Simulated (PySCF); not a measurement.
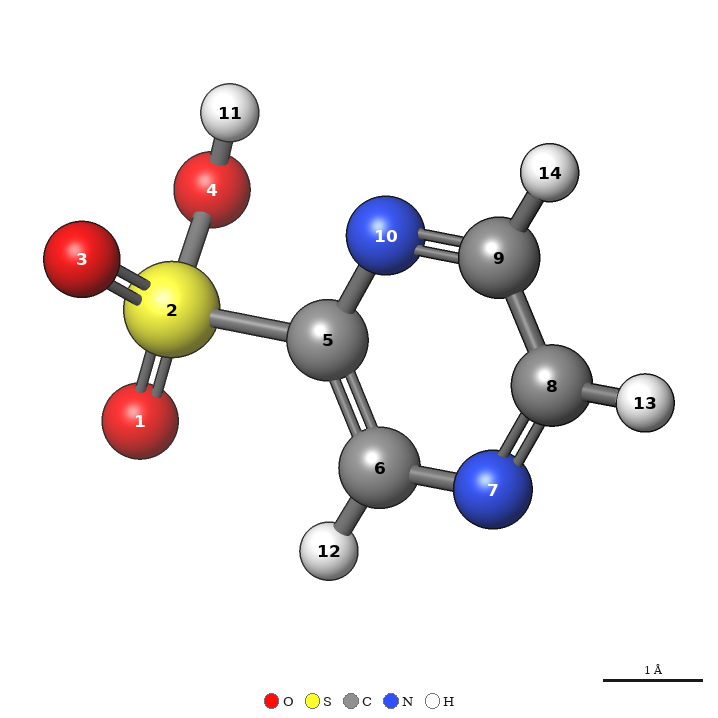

The atoms are numbered. The computed structure is the end point of a PBE0-D3(BJ)/def2-SVP optimisation. No frequency run is at hand to confirm it as a minimum.

Which atoms are bonded, and how long are the bonds?

| bond | length (Å) | order |
| --- | --- | --- |
| O1–S2 | 1.443 | double |
| S2–O3 | 1.447 | double |
| S2–O4 | 1.613 | single |
| S2–C5 | 1.788 | single |
| O4–H11 | 0.972 | single |
| C5–C6 | 1.393 | aromatic |
| C5–N10 | 1.323 | aromatic |
| C6–N7 | 1.330 | aromatic |
| C6–H12 | 1.094 | single |
| N7–C8 | 1.328 | aromatic |
| C8–C9 | 1.400 | aromatic |
| C8–H13 | 1.095 | single |
| C9–N10 | 1.327 | aromatic |
| C9–H14 | 1.095 | single |

Run time: the PBE0-D3(BJ)/def2-SVP geometry optimisation behind this (14 atoms in its input) took 5.2 min (wall time) on one thread (processor not recorded).
